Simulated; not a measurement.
**CH₉NSi₂ (SMILES NC([SiH3])[SiH3]): density, localisation and related maps**

Input file:

```
crystal:
  periodic: [false, false, false]
  atoms:
    - {symbol: N, position_ang: [0.428071, 1.407129, -0.816894]}
    - {symbol: C, position_ang: [-0.383609, 0.379770, -0.142421]}
    - {symbol: Si, position_ang: [0.157964, 0.056945, 1.637381]}
    - {symbol: Si, position_ang: [-0.402938, -1.167991, -1.214652]}
    - {symbol: H, position_ang: [1.388315, 1.098697, -0.915049]}
    - {symbol: H, position_ang: [0.449372, 2.268037, -0.281987]}
    - {symbol: H, position_ang: [-1.426423, 0.722766, -0.121365]}
    - {symbol: H, position_ang: [-0.753356, -0.868852, 2.365188]}
    - {symbol: H, position_ang: [0.208796, 1.357766, 2.363813]}
    - {symbol: H, position_ang: [1.531046, -0.520438, 1.632427]}
    - {symbol: H, position_ang: [-1.065802, -0.907779, -2.518292]}
    - {symbol: H, position_ang: [1.002209, -1.593110, -1.465805]}
    - {symbol: H, position_ang: [-1.113348, -2.267642, -0.507444]}
basis:
  gaussian: {orbitals: def2-TZVPP}
hamiltonian: {xc: pbe0, dispersion: d4}
output: {orbitals: {seedname: orbitals}}
```

Launched as:

```sh
dft run in.yaml --threads 4 --pin off --events-out ev --progress --plain --max-ram 10444MiB
```

Geometry: PBE0-D4/def2-TZVP.

Theory: RKS PBE0-D4/def2-TZVPP.

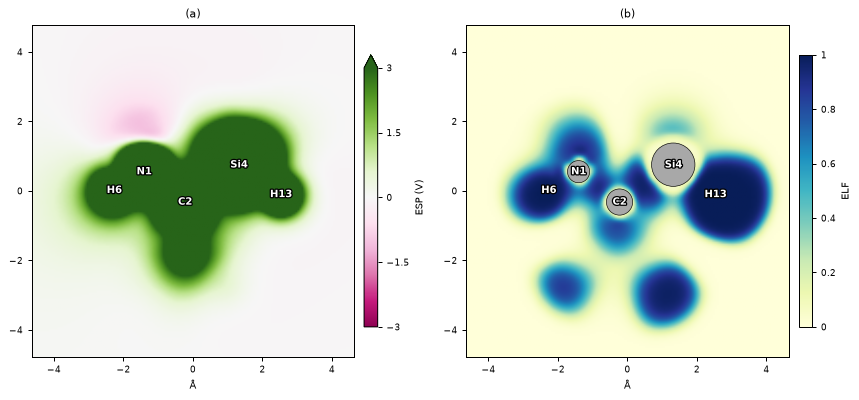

Figure 1. (a) molecular electrostatic potential; (b) ELF on the plane of atoms C2, Si4 and H13. Grey discs cover the atomic cores in the ELF map.

> Describe what can be read from this map.

The plane passes through N, C, Si and H nuclei.
C–N (1.47 Å): the ELF peaks at about 0.90 between the atoms, as expected for a covalent bond.
C–Si (1.88 Å): the ELF peaks at about 0.95 between the atoms; a shared electron pair.
N–H (1.01 Å): the ELF climbs to about 1 towards the hydrogen, as it does in any bond to H: a covalent bond by its length.
Si–H (1.49 Å): the ELF climbs to about 1 towards the hydrogen.
In this plane, outside the dense part of the molecule, the potential is most negative (−1.0 V) near N1.

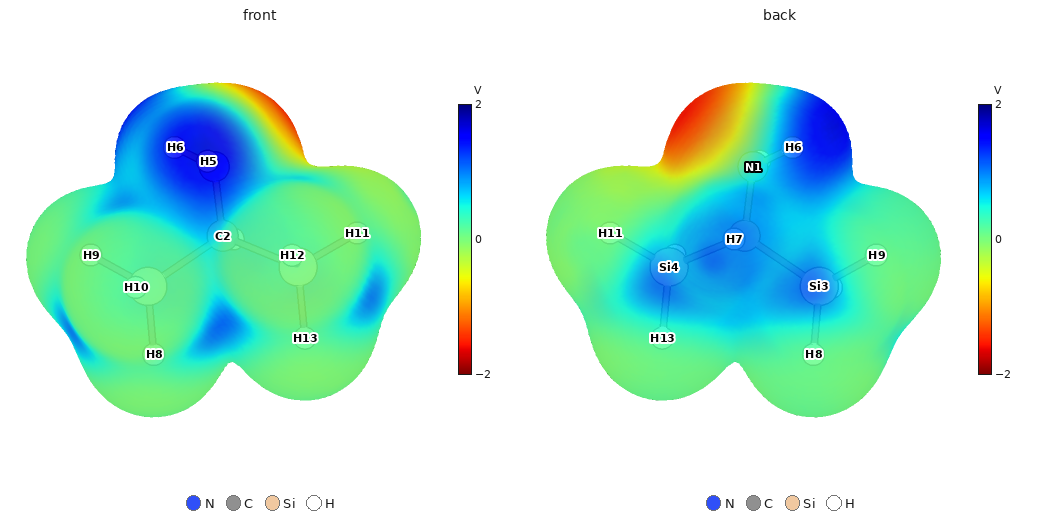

Figure 2. The molecular electrostatic potential painted on the density surface at 0.002 e/bohr³, seen from the front and from behind; red is negative and blue positive.

> Where is the surface potential most negative and most positive?

The most negative region (about −1.5 V, or −35 kcal/mol for a unit charge) lies over N1, the most positive (about +1.6 V, or +37 kcal/mol for a unit charge) over H5 and H6. N1 is a likely acceptor of a hydrogen bond.

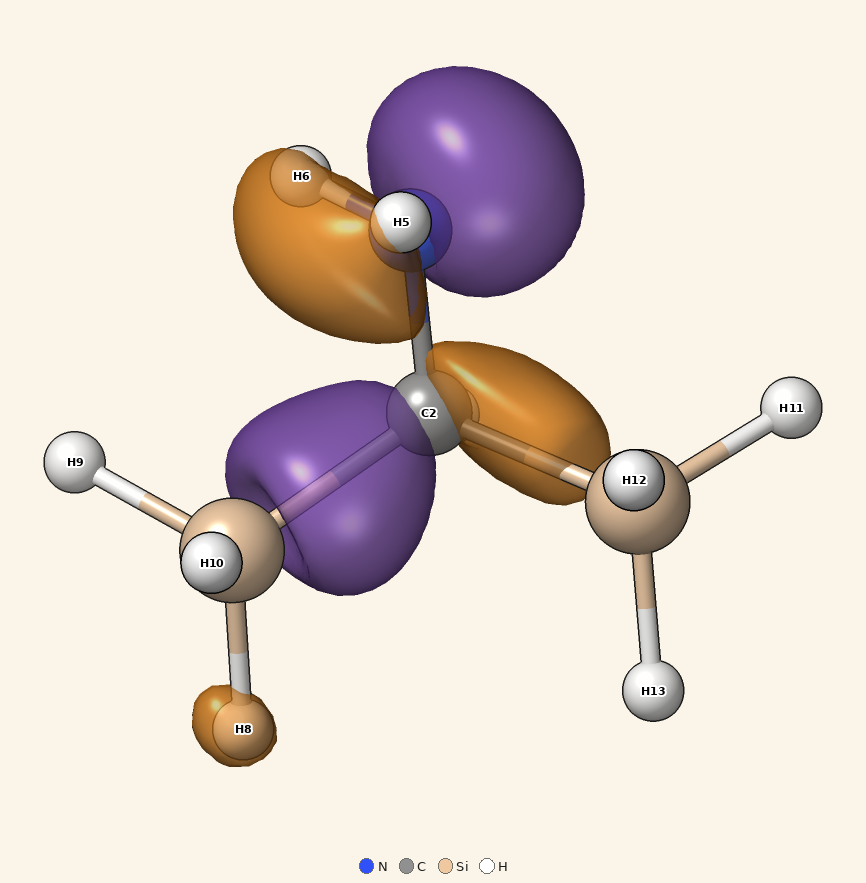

Figure 3. The HOMO at ±0.15 Å⁻³ᐟ² (orange and purple are the two phases), seen across its widest extent.

> Where does this orbital lie, and at what energy?

By Hirshfeld shares it lies mainly on N1 (about 50 %), C2 (about 15 %) and Si3 (about 10 %). Its energy is −6.78 eV.

The PBE0-D4/def2-TZVPP single point behind this (13 atoms in its input) took 1.6 s of wall time on 4 threads of Intel Xeon 6975P-C. The host was shared, and the program was a development build.
